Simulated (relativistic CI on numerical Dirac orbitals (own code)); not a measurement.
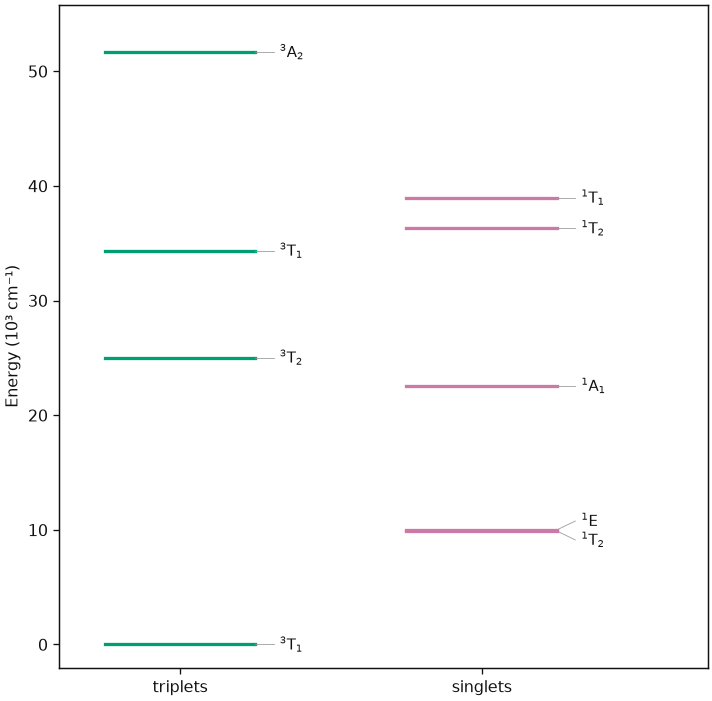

Terms of a d² ion in a cubic field. Parametric ligand-field model of a d shell (Racah B and C, crystal field, no spin-orbit coupling), computed by exact diagonalisation.

Q: Estimate 10Dq, B and C, and say whether the site is octahedral or tetrahedral.

A: Octahedral, |10Dq| = 26,650 cm⁻¹, B = 730 cm⁻¹, C = 2,590 cm⁻¹. The ground term is ³T₁, with 0.0 electrons in the e pair. Lowest spin-allowed bands: ³T₂ at 25,000 cm⁻¹, ³T₁ at 34,400 cm⁻¹ and ³A₂ at 51,700 cm⁻¹. Lowest spin-forbidden terms: ¹T₂ at 9,880 cm⁻¹ and ¹E at 10,000 cm⁻¹.
